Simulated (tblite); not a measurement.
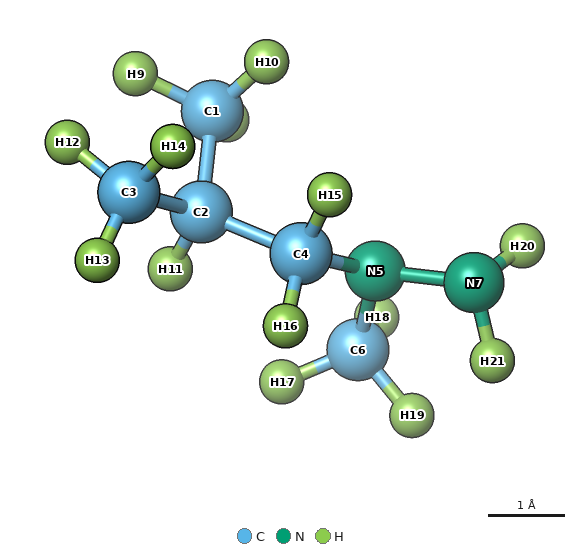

This is the input geometry for a relaxation of C$_{5}$H$_{14}$N$_{2}$. Style: ball-and-stick. Shown from a free direction.

Level of theory: GFN2-xTB geometry optimisation, gas phase (tblite).

```xyz
21

C    -1.3119    0.0694   -1.3506
C    -1.0640   -0.3082    0.0823
C    -2.3727   -0.0008    0.8073
C     0.0775    0.4639    0.7090
N     1.3307    0.2886    0.0818
C     1.9583   -0.9867    0.1625
N     2.2880    1.2493    0.4094
H    -0.7220   -0.5484   -2.0499
H    -2.3942   -0.1970   -1.5514
H    -1.2090    1.1401   -1.5222
H    -0.8011   -1.3839    0.1490
H    -3.1803   -0.3801    0.1076
H    -2.4594   -0.4466    1.7949
H    -2.4409    1.1100    0.8466
H    -0.2276    1.5382    0.6331
H     0.1433    0.1860    1.8052
H     1.3386   -1.7952    0.5496
H     2.3209   -1.2361   -0.8727
H     2.8932   -0.9720    0.7951
H     2.8273    1.4571   -0.4709
H     2.9963    0.7695    1.0384
```

Q: Predict the outcome.

A: Over 109 geometry steps the energy falls by 19.8 kcal/mol. H19 moves most after the best rigid fit: 0.82 Å. By element the largest moves are H 0.82 Å, N 0.30 Å, C 0.11 Å. Among the contacts that change: C1–H9 1.133 → 1.088 Å, C4–N5 1.412 → 1.455 Å, N7–H20 1.053 → 1.016 Å, N7–H21 1.062 → 1.027 Å. Among the angles between lasting bonds that change: N5–C6–H17 115.7° → 109.4°, C2–C3–H12 104.5° → 110.4°, C4–N5–N7 114.8° → 109.0°. Among other motions, groups turn about N5–C6 by about 45°, C1–C2 by about 30°, N5–N7 by about 20°.

Final geometry:

```xyz
21

C    -1.3047    0.1305   -1.3811
C    -1.1008   -0.2942    0.0695
C    -2.3412    0.0126    0.9049
C     0.1124    0.4248    0.6668
N     1.3283    0.1915   -0.0969
C     1.9328   -1.0973    0.1780
N     2.2218    1.2708    0.1187
H    -0.3973   -0.0507   -1.9494
H    -2.1245   -0.4241   -1.8325
H    -1.5344    1.1919   -1.4326
H    -0.9267   -1.3751    0.0973
H    -3.2097   -0.4994    0.4971
H    -2.2033   -0.3117    1.9344
H    -2.5419    1.0818    0.9058
H    -0.0636    1.5019    0.6336
H     0.2389    0.1280    1.7232
H     1.2261   -1.8871   -0.0639
H     2.8142   -1.2188   -0.4537
H     2.2365   -1.2040    1.2338
H     2.9207    1.2579   -0.6184
H     2.7074    1.1877    1.0193
```

After the run, drawn alike:

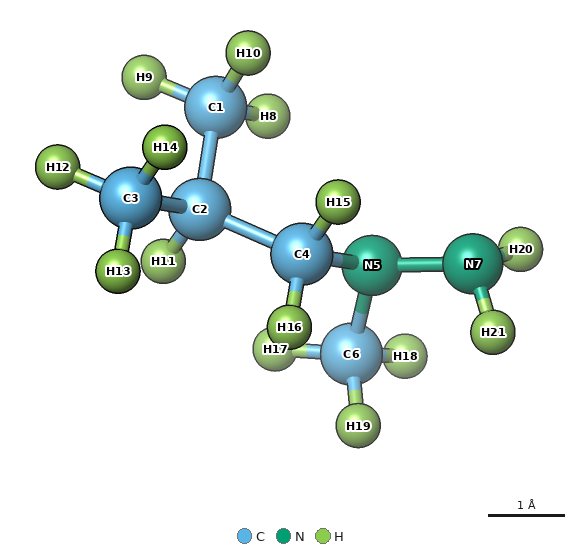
